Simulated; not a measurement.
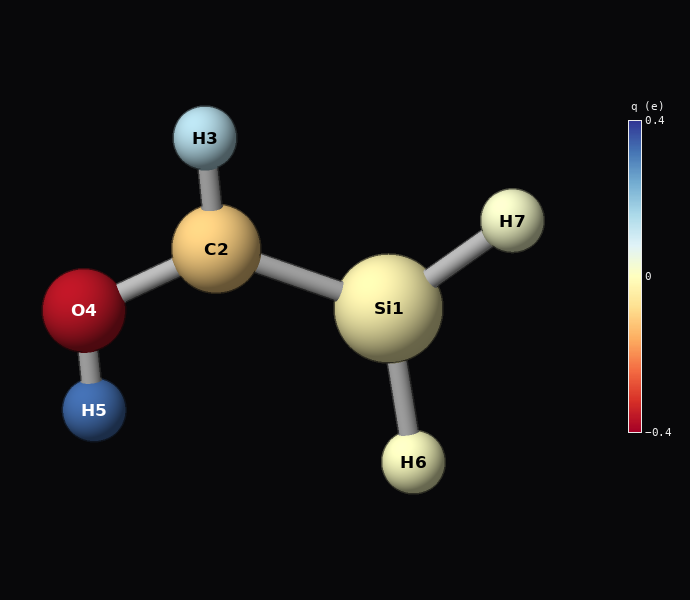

Atoms are coloured by their Mulliken charges. The geometry was computed by an optimisation with PBE0-D4/def2-TZVP. Level of theory: RKS PBE0-D4/def2-TZVP.

Question: Which atom carries the highest charge (most positive or least negative)?

Answer: H5 (0.33 e).

Question: And the lowest?

Answer: O4 (−0.36 e).

List the Mulliken charges.

| atom | value (e) |
| --- | --- |
| Si1 | −0.02 |
| C2 | −0.10 |
| H3 | 0.14 |
| O4 | −0.36 |
| H5 | 0.33 |
| H6 | 0.00 |
| H7 | 0.02 |

Mulliken values depend strongly on the basis set and can even reverse the polarity of a bond.

Run time: the PBE0-D4/def2-TZVP vibrational analysis behind this (7 atoms in its input) took 72 s of wall time on 4 threads of Intel Xeon at 2.5 GHz. The host was shared, and the program was a development build.
